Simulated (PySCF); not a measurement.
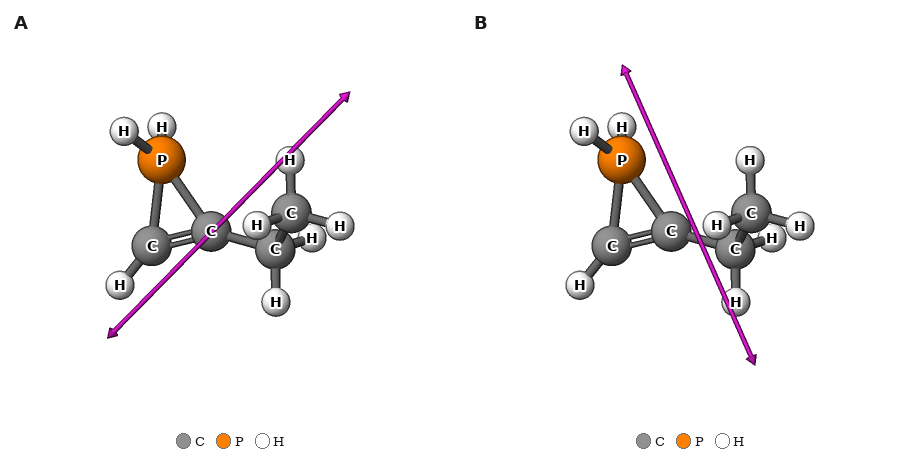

The double arrows show the directions of two transition dipoles from the ground state (lengths mean nothing). The species has charge +1 and is a spin singlet. The geometry was computed by an optimisation with GFN2-xTB. No frequency run is at hand to confirm it as a minimum. Properties computed with TDDFT B3LYP/def2-SVPD, vertical, gas phase, core orbitals frozen in the response (PySCF 2.14.0).

**One belongs to singlet state 3 and one to singlet state 5. Which is which?**

A: state 3, 6.70 eV (185 nm), oscillator strength 0.033, of mixed character, with the largest part HOMO → LUMO+1 (weight 0.44).
B: state 5, 7.06 eV (176 nm), oscillator strength 0.097, mainly HOMO−1 → LUMO (weight 0.52).

The geometry is semi-empirical. Around P such bond lengths and angles can be off by a tenth of an ångström or more and by several degrees, and values that hang on the shape move with them.

Timing: the TDDFT B3LYP/def2-SVPD run behind this (13 atoms in its input) took 53 s on one thread (processor not recorded).
